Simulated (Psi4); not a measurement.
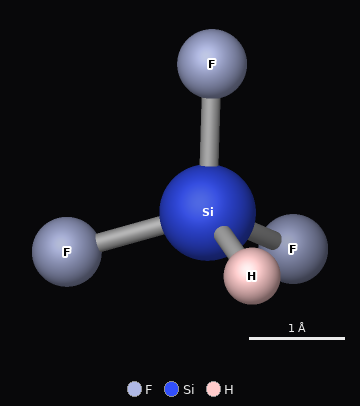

The input geometry (ball-and-stick view, seen at a tilt). Bond lengths as drawn: F–Si 1.57 Å and H–Si 1.46 Å.

Field calculation of SiHF3

SiHF3, SMILES F[SiH](F)F, computed with MP2/def2-TZVPD, RHF, sfX2C, in an applied electric field (Psi4 1.11).

The geometry comes from this level: PBE0-D4/def2-TZVP.

## The input (job.py)
```python
import psi4

psi4.set_memory(1600000000)
psi4.set_num_threads(1)
psi4.set_output_file('f3hsi.out', False)

mol = psi4.geometry("""
0 1
F
Si 1 1.573002
F 2 1.572886 1 108.25026
F 2 1.572896 3 108.25417 1 117.13177
H 2 1.461334 3 110.66611 4 121.43487
units angstrom
symmetry c1
no_reorient
no_com
""")

psi4.set_options({
    'basis': 'def2-TZVPD',
    'scf_type': 'df',
    'mp2_type': 'df',
    'perturb_h': True,
    'perturb_with': 'dipole',
    'perturb_dipole': [0.02, 0.0, 0.0],
    'relativistic': 'x2c',
})

result, w = psi4.energy("mp2", molecule=mol, return_wfn=True)
print(f'mp2 energy: {result:.10f} Eh')
```

Launch command:
```bash
python job.py
```

## Log
```
Psi4 1.11 release

Relativistic analytic gradients are not implemented yet, re-routing to finite differences.

   => Loading Basis Set <=

    Name: DEF2-TZVPD
    Role: ORBITAL
    Keyword: BASIS

         ---------------------------------------------------------
                                   SCF
                              RHF Reference
                        1 Threads,   1525 MiB Core
         ---------------------------------------------------------

  ==> Geometry <==

    Molecular point group: c1
    Full point group: C1

    Geometry (in Angstrom), charge = 0, multiplicity = 1:

       Center              X                  Y                   Z               Mass
    ------------   -----------------  -----------------  -----------------  -----------------
         F            0.280066975633     0.171181637887    -1.449169044539    18.998403162730
         SI           0.280066975633     0.171181637887     0.123832955461    27.976926534650
         F            0.280066975633    -1.322584586697     0.616410700888    18.998403162730
         F           -1.049303854333     0.852412698648     0.616478127064    18.998403162730
         H            1.446713253618     0.884281674470     0.639509074207     1.007825032230

  Running in c1 symmetry.

  Rotational constants: A =      0.23792  B =      0.23791  C =      0.13655 [cm^-1]
  Rotational constants: A =   7132.64452  B =   7132.23808  C =   4093.74170 [MHz]
  Nuclear repulsion =  188.444326138226103

  Charge       = 0
  Multiplicity = 1
  Electrons    = 42
  Nalpha       = 21
  Nbeta        = 21

  ==> Algorithm <==

  SCF Algorithm Type is DF.
  DIIS enabled.
  MOM disabled.
  Fractional occupation disabled.
  Guess Type is SAD.
  Energy threshold   = 1.00e-08
  Density threshold  = 1.00e-08
  Integral threshold = 1.00e-12

  ==> Primary Basis <==

  Basis Set: DEF2-TZVPD
    Blend: DEF2-TZVPD
    Number of shells: 62
    Number of basis functions: 172
    Number of Cartesian functions: 196
    Spherical Harmonics?: true
    Max angular momentum: 3

   => Loading Basis Set <=

    Name: (DEF2-TZVPD AUX)
    Role: JKFIT
    Keyword: DF_BASIS_SCF

   => Loading Basis Set <=

    Name: (DEF2-TZVPD AUX)
    Role: DECON
    Keyword: BASIS_RELATIVISTIC

  ==> Integral Setup <==

  DFHelper Memory: AOs need 0.089 GiB; user supplied 1.118 GiB.
  SCF_SUBTYPE=INCORE selected. In-core MEM_DF algorithm will be used.
  Using in-core AOs.

  ==> MemDFJK: Density-Fitted J/K Matrices <==

    J tasked:                   Yes
    K tasked:                   Yes
    wK tasked:                   No
    Memory [MiB]:              1144
    Algorithm:                 Core
    Schwarz Cutoff:           1E-12
    Mask sparsity (%):       2.0011
    Fitting Condition:        1E-10

   => Auxiliary Basis Set <=

  Basis Set: (DEF2-TZVPD AUX)
    Blend: DEF2-UNIVERSAL-JKFIT
    Number of shells: 119
    Number of basis functions: 377
    Number of Cartesian functions: 454
    Spherical Harmonics?: true
    Max angular momentum: 4

 OEINTS: Using relativistic (X2C) overlap, kinetic, and potential integrals.
  Perturbing V by 0.020000 mu(x).

  perturb_with = DIPOLE         ------------------------------------------------------------
         Spin-Free X2C Integrals at the One-Electron Level (SFX2C-1e)
         ------------------------------------------------------------

  ==> X2C Options <==

    Computational Basis: DEF2-TZVPD
    X2C Basis: (DEF2-TZVPD AUX)
    The X2C Hamiltonian will be computed in the X2C Basis

    Perturbing V by 0.020000 mu(x).

    Comparing only 172 out of 245 elements of H_Dirac

    The 1-norm of |H_X2C - H_Dirac| is: 191.866683611890

    WARNING: The X2C and Dirac Hamiltonians have substatially different eigenvalues!
             This is probably caused by the recontraction of the basis set.

  Minimum eigenvalue in the overlap matrix is 4.4231397912E-04.
  Reciprocal condition number of the overlap matrix is 5.4648939829E-05.
    Using symmetric orthogonalization.

  ==> Pre-Iterations <==

  SCF Guess: Superposition of Atomic Densities via on-the-fly atomic UHF (no occupation information).

   -------------------------
    Irrep   Nso     Nmo
   -------------------------
     A        172     172
   -------------------------
    Total     172     172
   -------------------------

  ==> Iterations <==

                           Total Energy        Delta E     RMS |[F,P]|

   @DF-RHF iter SAD:  -588.00245074414022   -5.88002e+02   0.00000e+00
   @DF-RHF iter   1:  -588.90237008561917   -8.99919e-01   2.96295e-03 ADIIS/DIIS
   @DF-RHF iter   2:  -588.95612322471015   -5.37531e-02   1.91307e-03 ADIIS/DIIS
   @DF-RHF iter   3:  -588.98369013554884   -2.75669e-02   1.28698e-04 ADIIS/DIIS
   @DF-RHF iter   4:  -588.98397729213525   -2.87157e-04   2.66033e-05 DIIS
   @DF-RHF iter   5:  -588.98399165623243   -1.43641e-05   6.17748e-06 DIIS
   @DF-RHF iter   6:  -588.98399258687482   -9.30642e-07   2.64515e-06 DIIS
   @DF-RHF iter   7:  -588.98399269397282   -1.07098e-07   7.16985e-07 DIIS
   @DF-RHF iter   8:  -588.98399270607615   -1.21033e-08   9.26726e-08 DIIS
   @DF-RHF iter   9:  -588.98399270635821   -2.82057e-10   1.51799e-08 DIIS
   @DF-RHF iter  10:  -588.98399270636469   -6.48015e-12   3.75619e-09 DIIS
  Energy and wave function converged.

  ==> Post-Iterations <==

    Orbital Energies [Eh]
    ---------------------

    Doubly Occupied:

       1A    -69.082232     2A    -26.354519     3A    -26.354488
       4A    -26.324316     5A     -6.267666     6A     -4.354253
       7A     -4.353943     8A     -4.352864     9A     -1.653723
      10A     -1.631292    11A     -1.604250    12A     -0.841211
      13A     -0.763052    14A     -0.749747    15A     -0.743364
      16A     -0.705246    17A     -0.704185    18A     -0.686339
      19A     -0.666267    20A     -0.653886    21A     -0.590678

    Virtual:

      22A     -0.002135    23A      0.052192    24A      0.054937
      25A      0.077420    26A      0.099982    27A      0.140934
      28A      0.149257    29A      0.163029    30A      0.167131
      31A      0.199666    32A      0.200043    33A      0.208659
      34A      0.235010    35A      0.241041    36A      0.243983
      37A      0.246738    38A      0.264587    39A      0.274555
      40A      0.297462    41A      0.316173    42A      0.366313
      43A      0.367303    44A      0.374008    45A      0.420911
      46A      0.435346    47A      0.456082    48A      0.457146
      49A      0.488876    50A      0.521744    51A      0.551628
      52A      0.554738    53A      0.605513    54A      0.612322
      55A      0.628895    56A      0.653409    57A      0.715882
      58A      0.727899    59A      0.731645    60A      0.741303
      61A      0.744882    62A      0.778226    63A      0.781464
      64A      0.794978    65A      0.802199    66A      0.839788
      67A      0.844243    68A      0.875644    69A      0.880736
      70A      0.916753    71A      0.959061    72A      1.111958
      73A      1.112400    74A      1.160647    75A      1.166156
      76A      1.190392    77A      1.225018    78A      1.246408
      79A      1.260675    80A      1.264069    81A      1.271567
      82A      1.289257    83A      1.296023    84A      1.307474
      85A      1.338079    86A      1.445003    87A      1.569669
      88A      1.575156    89A      1.589474    90A      1.603177
      91A      1.605991    92A      1.609430    93A      1.750637
      94A      1.755315    95A      1.763829    96A      1.818041
      97A      2.060987    98A      2.066213    99A      2.244558
     100A      2.246213   101A      2.513161   102A      2.537756
     103A      2.546239   104A      2.595181   105A      2.604272
     106A      2.616388   107A      2.627745   108A      2.832949
     109A      2.848021   110A      2.892850   111A      2.904305
     112A      2.924493   113A      2.972900   114A      3.026653
     115A      3.209131   116A      3.214579   117A      3.234181
     118A      3.873939   119A      3.875971   120A      3.901272
     121A      3.909432   122A      3.954617   123A      3.957001
     124A      4.255947   125A      4.368347   126A      4.395571
     127A      4.554764   128A      4.880702   129A      4.899457
     130A      6.817607   131A      6.957287   132A      6.965111
     133A      7.338929   134A      7.347846   135A      7.349197
     136A      7.351152   137A      7.355426   138A      7.355745
     139A      7.363811   140A      7.385072   141A      7.389944
     142A      7.406232   143A      7.409994   144A      7.434882
     145A      7.487800   146A      7.493187   147A      7.507509
     148A      7.508103   149A      7.511256   150A      7.536111
     151A      7.566132   152A      7.908168   153A      7.921326
     154A      9.029029   155A      9.035915   156A      9.046336
     157A      9.064667   158A      9.082007   159A      9.089594
     160A      9.202114   161A      9.217863   162A      9.238331
     163A      9.271562   164A      9.284679   165A      9.300094
     166A      9.301042   167A      9.535134   168A      9.557008
     169A     12.672450   170A     57.930508   171A     58.224586
     172A     58.245572

    Final Occupation by Irrep:
              A
    DOCC [    21 ]
    NA   [    21 ]
    NB   [    21 ]

  @DF-RHF Final Energy:  -588.98399270636469

   => Energetics <=

    Nuclear Repulsion Energy =            188.4443261382261028
    One-Electron Energy =               -1195.9815935540700593
    Two-Electron Energy =                 418.5532747094792967
    Total Energy =                       -588.9839927063646883

Computation Completed

Properties will be evaluated at   0.000000,   0.000000,   0.000000 [a0]

Properties computed using the SCF density matrix

 Multipole Moments:

 ------------------------------------------------------------------------------------
     Multipole            Electronic (a.u.)      Nuclear  (a.u.)        Total (a.u.)
 ------------------------------------------------------------------------------------

 L = 1.  Multiply by 2.5417464519 to convert [e a0] to [Debye]
 Dipole X            :         -1.7837979            1.8238159            0.0400180
 Dipole Y            :         -0.8314926            1.1147728            0.2832802
 Dipole Z            :         -0.6011091            0.8062488            0.2051397
 Magnitude           :                                                    0.3520389

 ------------------------------------------------------------------------------------

	total time  =          2 seconds =       0.03 minutes

  //>>>>>>>>>>>>>>>>>>>>>>>>>>>>>>>>>>>//
  //               DFMP2               //
  //<<<<<<<<<<<<<<<<<<<<<<<<<<<<<<<<<<<//

   => Loading Basis Set <=

    Name: (DEF2-TZVPD AUX)
    Role: RIFIT
    Keyword: DF_BASIS_MP2

	 --------------------------------------------------------
	                          DF-MP2
	      2nd-Order Density-Fitted Moller-Plesset Theory
	              RMP2 Wavefunction,   1 Threads

	 --------------------------------------------------------

   => Auxiliary Basis Set <=

  Basis Set: (DEF2-TZVPD AUX)
    Blend: DEF2-TZVPD-RI
    Number of shells: 121
    Number of basis functions: 429
    Number of Cartesian functions: 537
    Spherical Harmonics?: true
    Max angular momentum: 4

	 --------------------------------------------------------
	                 NBF =   172, NAUX =   429
	 --------------------------------------------------------
	   CLASS    FOCC     OCC    AOCC    AVIR     VIR    FVIR
	   PAIRS       0      21      21     151     151       0
	 --------------------------------------------------------

	-----------------------------------------------------------
	 ==================> DF-MP2 Energies <====================
	-----------------------------------------------------------
	 Reference Energy          =    -588.9839927063646883 [Eh]
	 Singles Energy            =      -0.0000000000000000 [Eh]
	 Same-Spin Energy          =      -0.2634712519230775 [Eh]
	 Opposite-Spin Energy      =      -0.7687521020297479 [Eh]
	 Correlation Energy        =      -1.0322233539528254 [Eh]
	 Total Energy              =    -590.0162160603175607 [Eh]
	-----------------------------------------------------------
	 ================> DF-SCS-MP2 Energies <==================
	-----------------------------------------------------------
	 SCS Same-Spin Scale       =       0.3333333333333333 [-]
	 SCS Opposite-Spin Scale   =       1.2000000000000000 [-]
	 SCS Same-Spin Energy      =      -0.0878237506410258 [Eh]
	 SCS Opposite-Spin Energy  =      -0.9225025224356974 [Eh]
	 SCS Correlation Energy    =      -1.0103262730767233 [Eh]
	 SCS Total Energy          =    -589.9943189794414593 [Eh]
	-----------------------------------------------------------

	total time  =          1 seconds =       0.02 minutes
```

## Standard output
```
mp2 energy: -590.0162160603 Eh
```

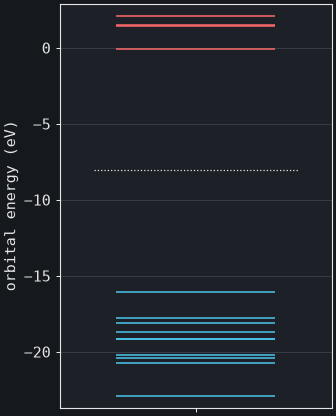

Orbital energies near the frontier (SCF reference); the dotted line parts filled from empty levels, and levels within 0.02 eV of each other stand side by side. Highest filled −16.07 eV, lowest empty −0.06 eV, 16.01 eV apart.

## Key numbers

| quantity | value |
| --- | --- |
| outcome | converged |
| total energy | −590.016216 hartree |
| SCF energy | −588.983993 hartree |
| MP2 energy | −590.016216 hartree |
| correlation energy | −1.032223 hartree |
| basis functions | 172 |
| HOMO of the SCF reference | −16.07 eV |
| LUMO of the SCF reference | −0.06 eV |
| hardware | 1 thread of Intel Xeon (Sapphire Rapids), 64 GiB of memory available, shared host |
| wall time | 3.3 s |
| peak memory | 0.32 GiB |
